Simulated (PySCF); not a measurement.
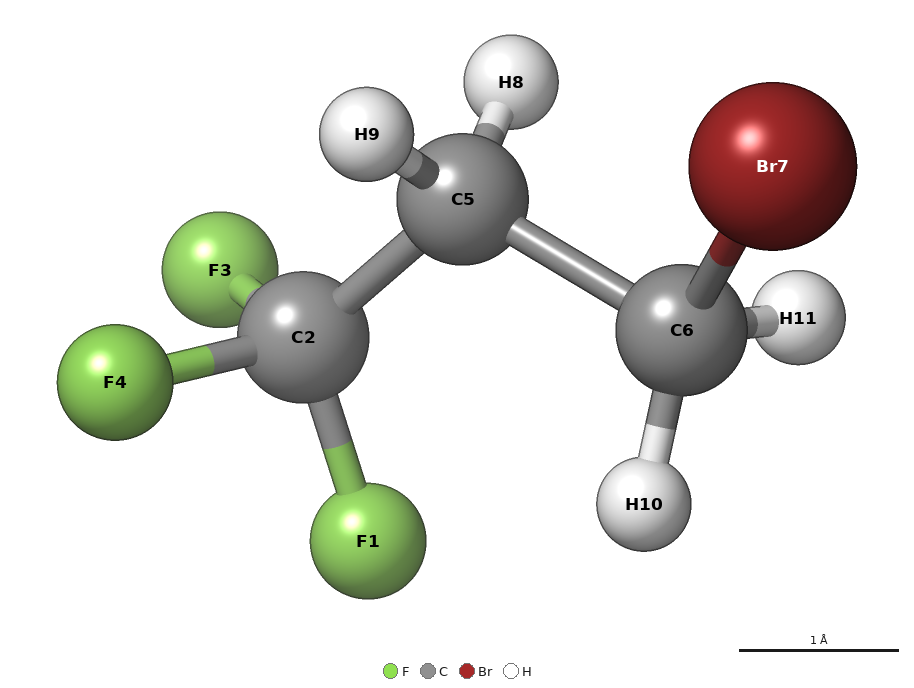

Numbered structure. Geometry: a frame of a GFN2-xTB molecular-dynamics simulation, not a minimum.

What are the angles F1–C2–F3, F1–C2–C5, C2–C5–C6, C2–C5–H8, C2–C5–H9, F3–C2–F4, F3–C2–C5, F4–C2–C5, C5–C6–H10, C6–C5–H8, C6–C5–H9, Br7–C6–H10?

| angle | degrees |
| --- | --- |
| F1–C2–F3 | 102.4 |
| F1–C2–C5 | 117.1 |
| C2–C5–C6 | 114.9 |
| C2–C5–H8 | 102.7 |
| C2–C5–H9 | 103.3 |
| F3–C2–F4 | 98.6 |
| F3–C2–C5 | 121.4 |
| F4–C2–C5 | 113.2 |
| C5–C6–H10 | 106.1 |
| C6–C5–H8 | 108.5 |
| C6–C5–H9 | 114.1 |
| Br7–C6–H10 | 129.6 |

Cost: the PBE0/pcSseg-1 NMR shielding run behind this (11 atoms in its input) took 62 s of wall time on one thread (processor not recorded).
